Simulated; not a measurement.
# AlClH3N: molecular dynamics

The plan is to follow the molecule's vibrations and see whether its bonds hold. The start is relaxed first. Runs: 150 steps of 0.5 fs at constant energy, with velocities drawn for 1500 K; 40 steps of 2 fs at constant energy, with velocities drawn for 1500 K.

Program: an electronic-structure code. Level of theory: RKS BLYP/def2-SVP. These are calculated values, not measurements.

1 further run of the same task is left out (it didn't finish).

### Step 1. Starting point

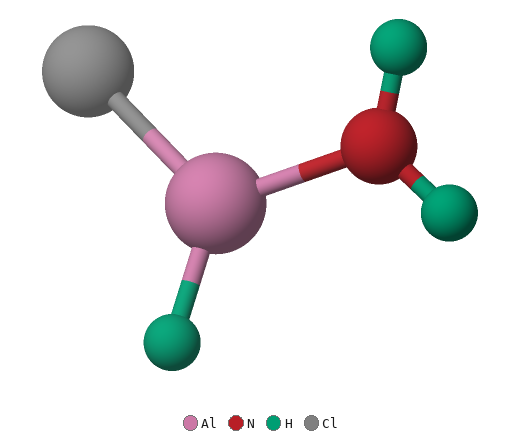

Start, viewed from a chosen angle; aluminium pink, nitrogen red, hydrogen teal, chlorine grey.

Structure file:

```xyz
6

Al    0.0000    0.0000    0.0000
N     0.0000    0.0000    1.9200
H    -0.8770   -0.2713    2.4500
H     0.8770    0.2713    2.4500
H     1.3510    0.0000   -0.7800
Cl   -1.9312    0.0000   -1.1150
```

### Step 2. Relaxing the start

Contents of input.yaml:

```yaml
crystal:
  periodic: [false, false, false]
  atoms:
    - { symbol: Al, position_ang: [0.0, 0.0, 0.0] }
    - { symbol: "N", position_ang: [0.0, 0.0, 1.92] }
    - { symbol: H, position_ang: [-0.877, -0.2713, 2.45] }
    - { symbol: H, position_ang: [0.877, 0.2713, 2.45] }
    - { symbol: H, position_ang: [1.351, 0.0, -0.78] }
    - { symbol: Cl, position_ang: [-1.9312, 0.0, -1.115] }
basis:
  gaussian: { orbitals: def2-SVP }
hamiltonian:
  xc: blyp
relax:
  f_tol: 0.02
  max_steps: 40
```

Started as:

```bash
$ dft run input.yaml --threads 1 --pin off --max-ram 2048MiB --backend cpu --events-out ev --progress --plain --runs-dir out
```

The program printed, shortened:

```text
Warning: RAYON_NUM_THREADS=1 ignored (pool sized by the plan → 1); use --threads N
[...]
Functional definition: BLYP
[...]
734 factors; their error is unknown
[...]
mean field -20652.87417820 eV, -758.9791270280 hartree, gradient 1.3e-5 eV, S^2 0.000000; 0 other end points of the search recorded, 0 dependent functions left out
[...]
reference -20652.87449619 eV, -758.9791387138 hartree; 20, 20 occupied and 45, 45 virtual orbitals, 734 factors
relax step   1: F+E_penalty+E_count = -20652.87417820 eV  Δ(F+E_penalty+E_count) = +0.000e0 eV  max|allowed force component| = 1.872e0 eV/Å  Δτ_max = 0.0000 Å  (27 SCF iters, accepted)
[...]
relax step   5: F+E_penalty+E_count = -20653.28060601 eV  Δ(F+E_penalty+E_count) = -3.239e-4 eV  max|allowed force component| = 6.341e-2 eV/Å  Δτ_max = 0.0145 Å  (28 SCF iters, accepted)
[...]
relax step   6: F+E_penalty+E_count = -20653.28093642 eV  Δ(F+E_penalty+E_count) = -3.304e-4 eV  max|allowed force component| = 1.360e-2 eV/Å  Δτ_max = 0.0101 Å  (28 SCF iters, accepted)
734 factors; their error is unknown
[...]
mean field -20653.28093642 eV, -758.9940751168 hartree, gradient 2.1e-5 eV, S^2 0.000000; 1 other end points of the search recorded, 0 dependent functions left out
[...]
reference -20653.28124517 eV, -758.9940864631 hartree; 20, 20 occupied and 45, 45 virtual orbitals, 734 factors
Total energy: -20653.28124517 eV, -758.9940864631 hartree
Atom 0 at    -0.004766     0.011865     0.039080 Å, force     0.003708     0.000266    -0.001845 eV/Å
Atom 1 at    -0.023329    -0.001779     1.817850 Å, force    -0.004447    -0.000373    -0.013601 eV/Å
Atom 2 at    -0.857600    -0.063981     2.407610 Å, force    -0.002585    -0.000182     0.006594 eV/Å
Atom 3 at     0.816106     0.052364     2.401516 Å, force     0.004158     0.000295     0.011701 eV/Å
Atom 4 at     1.356313     0.112053    -0.755432 Å, force    -0.000088     0.000028    -0.004008 eV/Å
Atom 5 at    -1.866924    -0.110522    -0.985625 Å, force    -0.000745    -0.000035     0.001158 eV/Å
Dipole moment:     0.199979     0.010716     0.449332 e Å
```

It took 9.3 s on 1 thread of Arm Neoverse V2, shared host; peak memory 0.12 GiB.

Step by step:

```tsv
step	energy from step 1 (eV)	largest force component (eV/Å)
1	0.0000	1.8720
2	-0.3207	1.2217
3	-0.3863	0.8804
4	-0.4061	0.1200
5	-0.4064	0.0634
6	-0.4068	0.0136
```

Step 1 is the start.

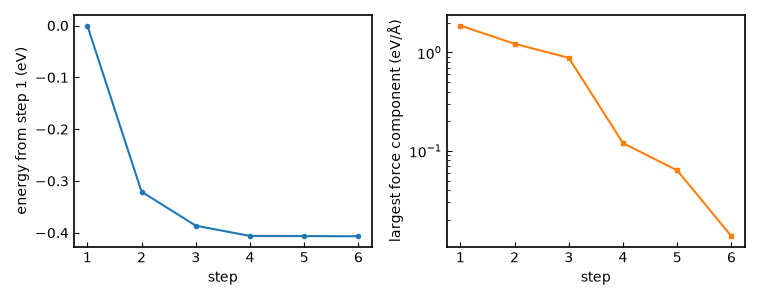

How energy and force went from step to step.

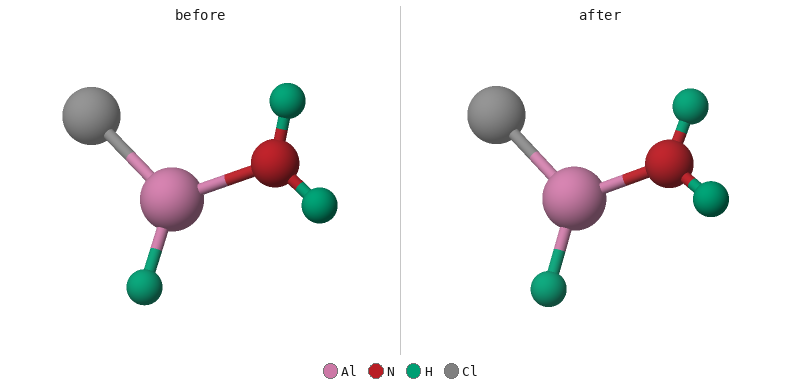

Before and after, at one scale.

After: Bond lengths: Al1–N2 1.779 Å, N2–H3 1.024 Å, N2–H4 1.024 Å, Al1–H5 1.579 Å, Al1–Cl6 2.129 Å. Angles: Al1–N2–H3 125.8°, Al1–N2–H4 124.1°, H3–N2–H4 110.1°, N2–Al1–H5 120.8°, N2–Al1–Cl6 118.1°, H5–Al1–Cl6 121.0°.

### Step 3. Run 1

150 steps of 0.5 fs at constant energy, with velocities drawn for 1500 K, from the relaxed start. H is given a mass of 2.014 u.

Contents of input.yaml:

```yaml
crystal:
  periodic: [false, false, false]
  atoms:
    - { symbol: Al, position_ang: [-0.004766, 0.011865, 0.03908] }
    - { symbol: "N", position_ang: [-0.023329, -0.001779, 1.81785] }
    - { symbol: H, position_ang: [-0.8576, -0.063981, 2.40761] }
    - { symbol: H, position_ang: [0.816106, 0.052364, 2.401516] }
    - { symbol: H, position_ang: [1.356313, 0.112053, -0.755432] }
    - { symbol: Cl, position_ang: [-1.866924, -0.110522, -0.985625] }
basis:
  gaussian: { orbitals: def2-SVP }
hamiltonian:
  xc: blyp
md:
  timestep: 0.5
  n_steps: 150
  ensemble: nve
  temperature: 1500.0
  initial_velocities: maxwell_boltzmann
  seed: 262454
  masses: [{ species: H, mass: 2.014 }]
```

Started as:

```bash
$ dft run input.yaml --threads 1 --pin off --max-ram 2048MiB --backend cpu --events-out ev --progress --plain --runs-dir out
```

The program printed, shortened:

```text
Warning: RAYON_NUM_THREADS=1 ignored (pool sized by the plan → 1); use --threads N
[...]
[... 1 set-up line as earlier in the session ...]
[...]
734 factors; their error is unknown
[...]
mean field -20653.28093713 eV, -758.9940751428 hartree, gradient 5.7e-5 eV, S^2 0.000000; 0 other end points of the search recorded, 0 dependent functions left out
[...]
reference -20653.28124533 eV, -758.9940864691 hartree; 20, 20 occupied and 45, 45 virtual orbitals, 734 factors
md step     0: t =     0.00 fs  T =  1500.0 K  F+E_penalty+E_count = -20653.28093713 eV  E_kin = 0.775560 eV  conserved = -20652.50537713 eV  (26 SCF iters)
[...]
md step    19: t =     9.50 fs  T =   573.9 K  F+E_penalty+E_count = -20652.80118584 eV  E_kin = 0.296749 eV  conserved = -20652.50443692 eV  (27 SCF iters)
[...]
md step    38: t =    19.00 fs  T =   440.5 K  F+E_penalty+E_count = -20652.73236388 eV  E_kin = 0.227736 eV  conserved = -20652.50462815 eV  (27 SCF iters)
[...]
md step    57: t =    28.50 fs  T =   797.1 K  F+E_penalty+E_count = -20652.91733230 eV  E_kin = 0.412117 eV  conserved = -20652.50521514 eV  (27 SCF iters)
[...]
md step    74: t =    37.00 fs  T =   711.3 K  F+E_penalty+E_count = -20652.87216571 eV  E_kin = 0.367747 eV  conserved = -20652.50441829 eV  (28 SCF iters)
md step    75: t =    37.50 fs  T =   714.6 K  F+E_penalty+E_count = -20652.87373094 eV  E_kin = 0.369468 eV  conserved = -20652.50426309 eV  (28 SCF iters)
```

### Step 4. The log goes on: dynamics from the start

Output, continued, shortened:

```text
md step    76: t =    38.00 fs  T =   735.6 K  F+E_penalty+E_count = -20652.88455581 eV  E_kin = 0.380338 eV  conserved = -20652.50421801 eV  (27 SCF iters)
[...]
md step    94: t =    47.00 fs  T =   896.7 K  F+E_penalty+E_count = -20652.96857349 eV  E_kin = 0.463622 eV  conserved = -20652.50495193 eV  (27 SCF iters)
[...]
md step   112: t =    56.00 fs  T =   712.4 K  F+E_penalty+E_count = -20652.87340746 eV  E_kin = 0.368362 eV  conserved = -20652.50504589 eV  (27 SCF iters)
[...]
md step   130: t =    65.00 fs  T =   748.2 K  F+E_penalty+E_count = -20652.89149998 eV  E_kin = 0.386871 eV  conserved = -20652.50462878 eV  (27 SCF iters)
[...]
md step   148: t =    74.00 fs  T =   587.4 K  F+E_penalty+E_count = -20652.80846752 eV  E_kin = 0.303686 eV  conserved = -20652.50478120 eV  (29 SCF iters)
[...]
md step   149: t =    74.50 fs  T =   622.2 K  F+E_penalty+E_count = -20652.82662368 eV  E_kin = 0.321705 eV  conserved = -20652.50491916 eV  (29 SCF iters)
[...]
md step   150: t =    75.00 fs  T =   653.1 K  F+E_penalty+E_count = -20652.84271543 eV  E_kin = 0.337667 eV  conserved = -20652.50504810 eV  (27 SCF iters)
Total energy: -20652.84302655 eV, -758.9779822260 hartree
Atom 0 at     0.057214    -0.064036    -0.029326 Å, force    -1.215269     0.832711     2.052629 eV/Å
Atom 1 at    -0.135775     0.084068     1.849757 Å, force     1.170560    -0.821229    -0.474918 eV/Å
Atom 2 at    -0.874925    -0.055062     2.579668 Å, force     0.214121     0.032178    -1.126278 eV/Å
Atom 3 at     0.740898    -0.225293     2.334228 Å, force    -0.397582     0.442216    -0.189129 eV/Å
Atom 4 at     1.325448     0.483821    -0.783241 Å, force     0.199628    -0.318589     0.039500 eV/Å
Atom 5 at    -1.862658    -0.092526    -0.950539 Å, force     0.028542    -0.167287    -0.301804 eV/Å
Dipole moment:     0.340300    -0.256039     0.337061 e Å
```

It took 3 min on 1 thread of Arm Neoverse V2, shared host; peak memory 0.1 GiB.

### Step 5. The trajectory

The trajectory, every 11 steps (energies from step 0):

```tsv
time (fs)	T (K)	potential energy change (meV/atom)	total energy change (meV/atom)
0.0	1500	0.0	0.00
5.5	781	62.1	0.14
11.0	674	71.3	0.11
16.5	642	74.0	0.10
22.0	336	100.4	0.13
27.5	757	64.0	0.01
33.0	763	63.6	0.09
38.5	776	62.6	0.18
44.0	1028	40.8	0.09
49.5	711	68.1	0.07
55.0	670	71.6	0.05
60.5	896	52.2	0.07
66.0	651	73.3	0.16
71.5	480	88.0	0.15
75.0	653	73.0	0.05
```

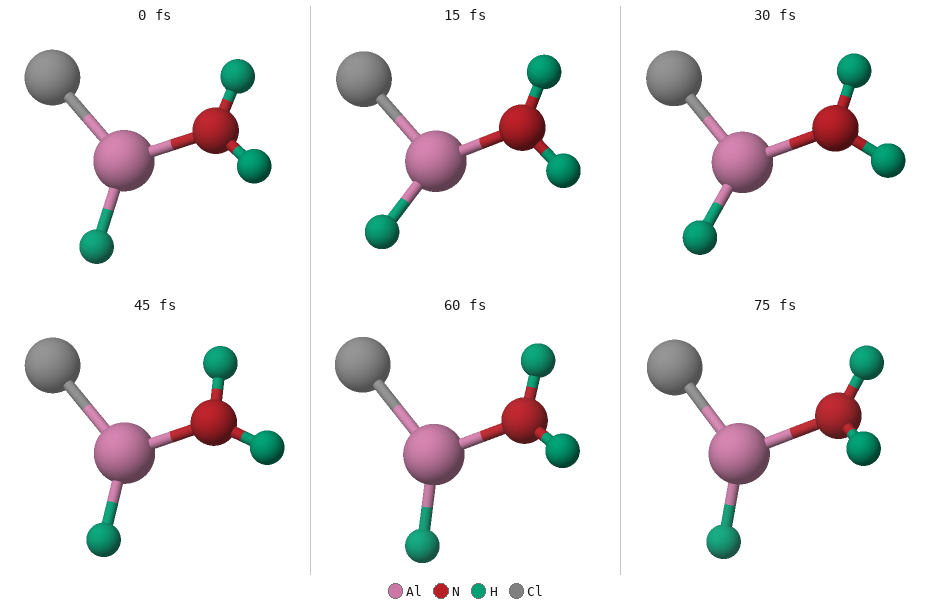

Six frames of the run, seen from a chosen angle. Sticks join atoms within a bonding distance in each frame.

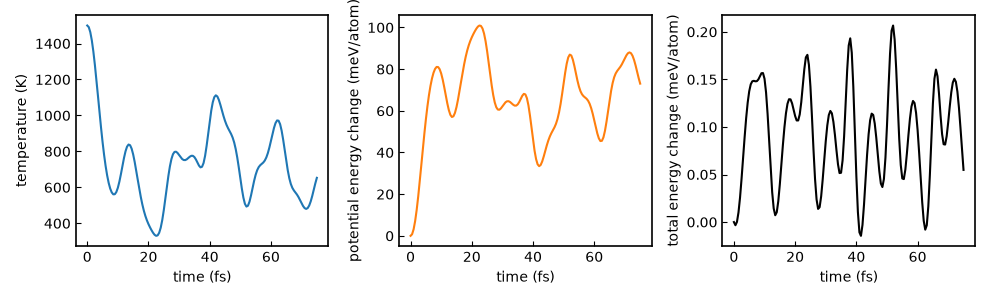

Traces against time; each panel has its own scale.

(Part 1 of 2 ends here.)
